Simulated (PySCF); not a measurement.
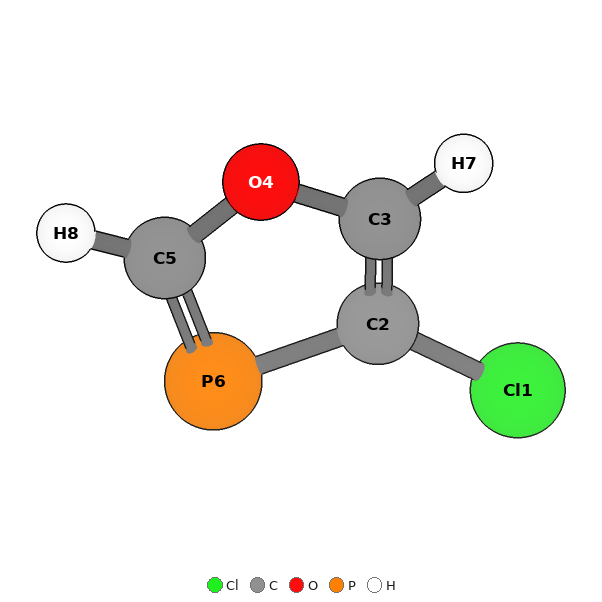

The computed structure is the end point of a GFN2-xTB optimisation. No frequency run is at hand to confirm it as a minimum. Method: B3LYP/pcJ-1 indirect spin-spin coupling, non-relativistic, gas phase (PySCF 2.14.0). Isotopes: 13C, 1H, 17O, 31P.

Give the spin–spin coupling constants of these pairs, with the number of bonds between them: C2/P6, C3/H7, C5/H8, C2/O4, C2/C5, C3/C5, C3/P6, O4/H7, O4/H8.

```json
{"pair": "C2, P6", "bonds apart": "1", "J (Hz)": "−74.4"}
{"pair": "C3, H7", "bonds apart": "1", "J (Hz)": "212.9"}
{"pair": "C5, H8", "bonds apart": "1", "J (Hz)": "204.4"}
{"pair": "C2, O4", "bonds apart": "2", "J (Hz)": "−1.8"}
{"pair": "C2, C5", "bonds apart": "2", "J (Hz)": "4.2"}
{"pair": "C3, C5", "bonds apart": "2", "J (Hz)": "4.2"}
{"pair": "C3, P6", "bonds apart": "2", "J (Hz)": "−5.5"}
{"pair": "O4, H7", "bonds apart": "2", "J (Hz)": "−23.3"}
{"pair": "O4, H8", "bonds apart": "2", "J (Hz)": "−19.4"}
```

The geometry is semi-empirical. Around P such bond lengths and angles can be off by a tenth of an ångström or more and by several degrees, and values that hang on the shape move with them.

Time and hardware: the B3LYP/pcJ-1 indirect spin-spin coupling run behind this (8 atoms in its input) needed 31 s of wall time on one thread (processor not recorded).
